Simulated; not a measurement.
# Band structure of Bi₂Te₂Se quintuple layer monolayer

Bi₂Te₂Se quintuple layer monolayer, a = 4.273 Å in the plane. The plot shows bands calculated with the PBE functional (a plane-wave cutoff of 420 eV and 12 × 12 × 1 k-points). Zero is the top of the valence band.

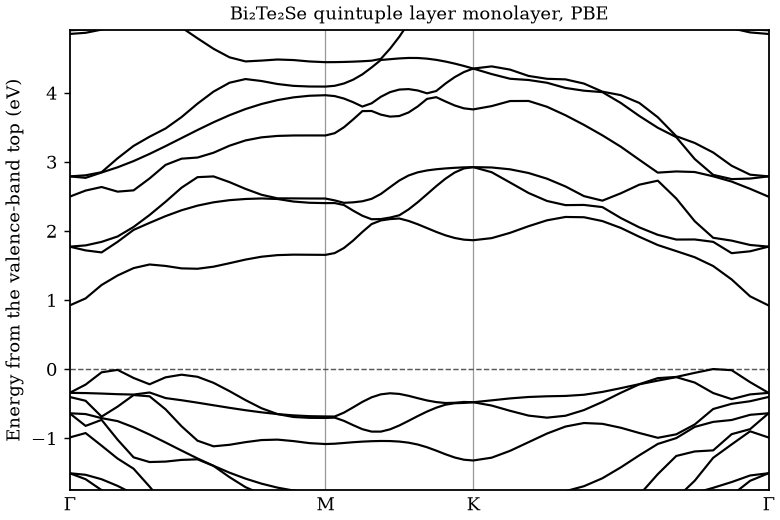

Along this path the valence-band top lies between Γ and K (about 19 % of the way from Γ) and the conduction-band bottom at Γ. That makes an indirect gap of 0.92 eV. Vertical transitions start at 1.24 eV, between Γ and K (about 6 % of the way from Γ). Another maximum, between Γ and M (about 19 % of the way from Γ), lies only 12 meV lower. Gaps from PBE tend to fall short of measured ones, often by a third or more. Spin–orbit coupling is left out.

Cost of the run (SCF, bands and DOS, PBE-D3(BJ), Bi2Te2Se, 5 atoms, k-mesh 12×12×1, cutoff 420 eV): 10 s of wall time on 4 threads of Intel Xeon 6975P-C (Granite Rapids), shared host.
